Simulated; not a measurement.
# States layer by layer in B/Hf(0001)

The density of states of B/Hf(0001), projected onto the atoms of each layer (PBE, 6 × 6 k-points in the plane). Symbols along the top name the layers, the dashed line is the Fermi level. The brightest or darkest 1 % of values share one colour.

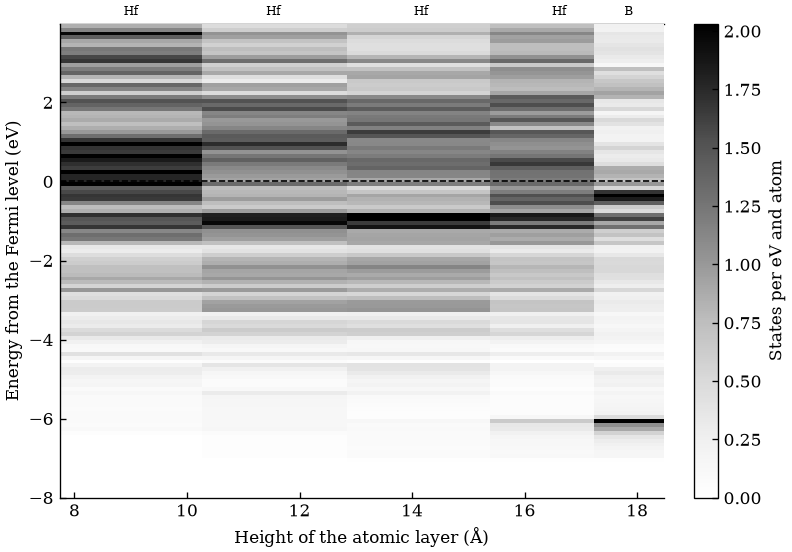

Within 1 eV of the Fermi level the Hf layer at 9.0 Å has the most states, 1.67 per eV and atom, and the B layer at 17.9 Å (one atom a cell, where full layers have four) the fewest, 0.92. There is one B atom to 35.5 Å² of surface. B sits on the upper face alone, in fcc hollows; whether it would rather sit elsewhere isn't told here. The lower face is bare. Spin–orbit coupling is left out.

Unless a measurement is named, the values are calculated.

The run (relaxation of atoms and DOS, PBE, Hf16B, 17 atoms, k-mesh 6×6×1, cutoff 420 eV) took 8.5 min on 4 threads of Arm Neoverse V1, shared host.
